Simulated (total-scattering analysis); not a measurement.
# Pair distribution function of zinc-blende InAs

The sample is zinc-blende InAs at 370 K, 64 atoms in a periodic box. The method: ab initio molecular dynamics, DFT, PBEsol, plane waves, PAW, Langevin thermostat, no spin, fixed volume, run in the unnamed code. The density is 5.58 g/cm³, the mean pressure 1.1 GPa. All curves are averages over 0.8 ps.

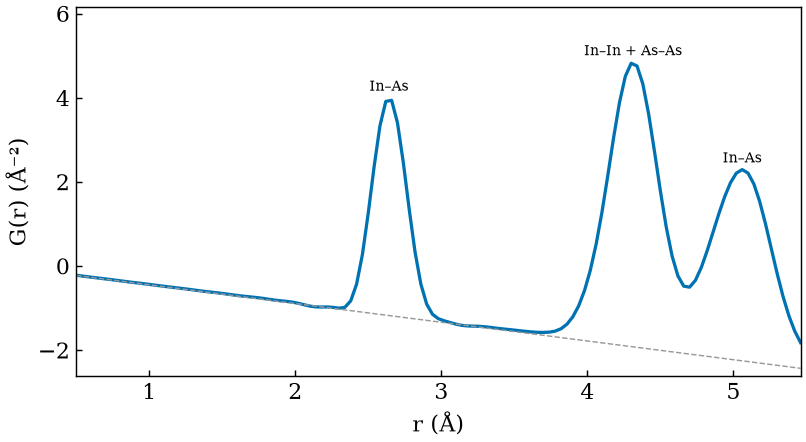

Here the peak at 2.64 Å comes mainly from In–As pairs, that at 4.31 Å from In–In and As–As pairs together and that at 5.06 Å from In–As pairs. At small r no two atoms meet, and G(r) follows −4πρ₀r (dashed) with ρ₀ = 0.0354 atoms per Å³. Measured curves are checked by that slope. The curve includes the broadening of a measurement up to Q = 25 Å⁻¹ with a Lorch window. It is the one for X-rays.

Unless a measurement is named, the values are calculated.

Cost of the run (unnamed code, dynamics stopped short of 352 steps, PBEsol, InAs, 64 atoms, k-mesh 1×1×1, cutoff 340 eV): 1.8 h of wall time on 4 threads of Arm Neoverse V1, shared host.
